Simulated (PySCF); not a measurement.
# TeBr (charge +1, triplet): what the fields show

```xyz
2

Te    0.0000    0.0000   -0.9081
Br    0.0000    0.0000    1.4949
```

Core potentials replace the inner electrons of Te.

Level of theory: PBE0/def2-SVP, non-relativistic Hamiltonian with scalar-relativistic core potentials where named, at a bond length of 2.403 Å in PySCF 2.14.0.

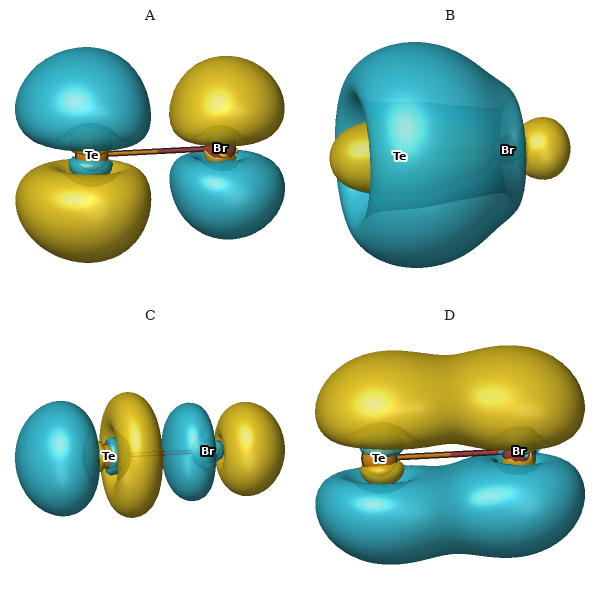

Figure 1. Four frontier α-spin orbitals, each drawn at the value that holds 80 % of its norm (yellow and cyan are the two phases), in no order; of a degenerate pair one member is drawn.

> Label each orbital by symmetry, say whether it is occupied, and order them by energy.

Orbital D: π, occupied in this spin, −16.31 eV; bonding, with no node between the atoms.
Orbital A: π, occupied in this spin, −14.03 eV; antibonding, with a node between the atoms.
Orbital C: σ, empty in this spin, −8.95 eV; shared between the atoms (Te 60 %, Br 40 %).
Orbital B: σ, empty in this spin, −1.09 eV; mainly on Te (95 %).

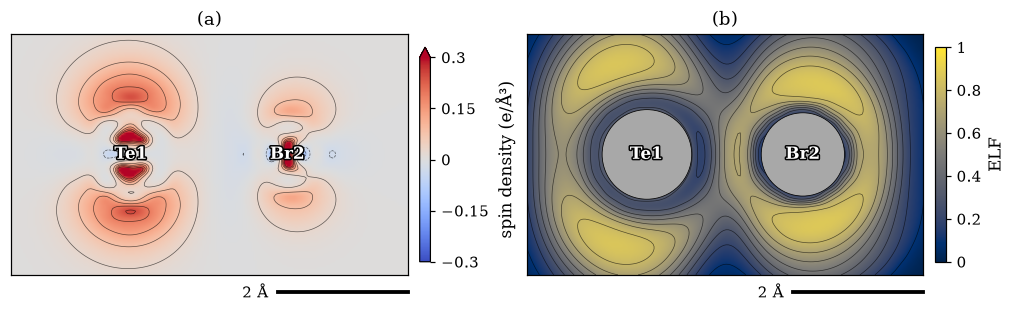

Figure 2. (a) spin density; (b) ELF on a plane that holds the molecular axis. Grey discs cover the atomic cores in the ELF map.

> Describe what can be read from this map.

- The section cuts through Te and Br sites.
- Te–Br (2.40 Å): the ELF peaks at about 0.70 between the atoms.
- The ELF also peaks beside Te1 and Br2, away from the bonds: non-bonding electrons, paired or unpaired.
- The unpaired spin (2 electrons) lies mostly on Te1 (about 1.7) and Br2 (about 0.3), in electrons by Hirshfeld's partition.
